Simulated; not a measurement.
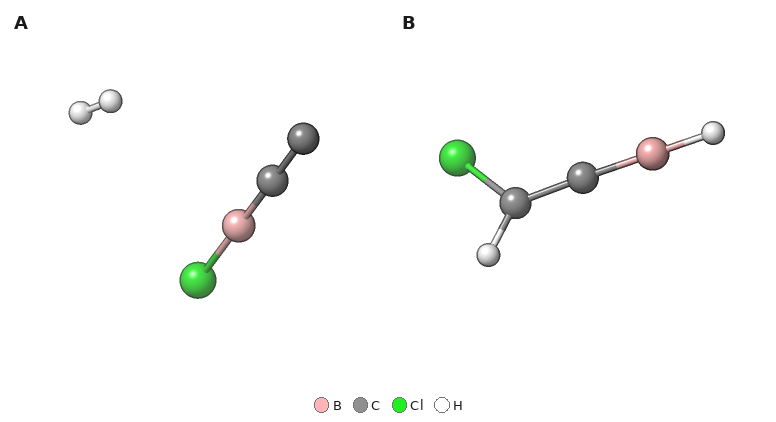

2 stationary structures of one formula. Geometries: PBE0-D4/def2-TZVP. Electronic energies: RHF-CCSD(T) (frozen core)/def2-TZVPP, without zero-point energy. No frequency run is at hand to confirm each as a minimum.

### Which is lowest in energy, and by how much?

B is lowest (Cs); A lies 1.103 eV above it (Cs).

Give E(B) − E(A) in eV at these levels too: r2SCAN-D4/def2-TZVPP; B3LYP-D4/def2-TZVPP; ωB97M-V/def2-TZVPP; RHF-CCSD(T) (frozen core)/def2-TZVPP; PBE0-D4/def2-TZVPP; PBE-D4/def2-TZVPP; PBE0-D4/def2-TZVP.

| level | E(B) − E(A) (eV) |
| --- | --- |
| r2SCAN-D4/def2-TZVPP | −1.313 |
| B3LYP-D4/def2-TZVPP | −1.223 |
| ωB97M-V/def2-TZVPP | −1.184 |
| RHF-CCSD(T) (frozen core)/def2-TZVPP | −1.103 |
| PBE0-D4/def2-TZVPP | −1.445 |
| PBE-D4/def2-TZVPP | −1.393 |
| PBE0-D4/def2-TZVP | −1.438 |

Timing: 14 timed runs behind this (inputs of 6 atoms) took 1.4 to 26 s of wall time each (median 3.4 s), on 2 threads of Arm Neoverse V2. The hosts were shared, so the times are rough. The program was a development build.
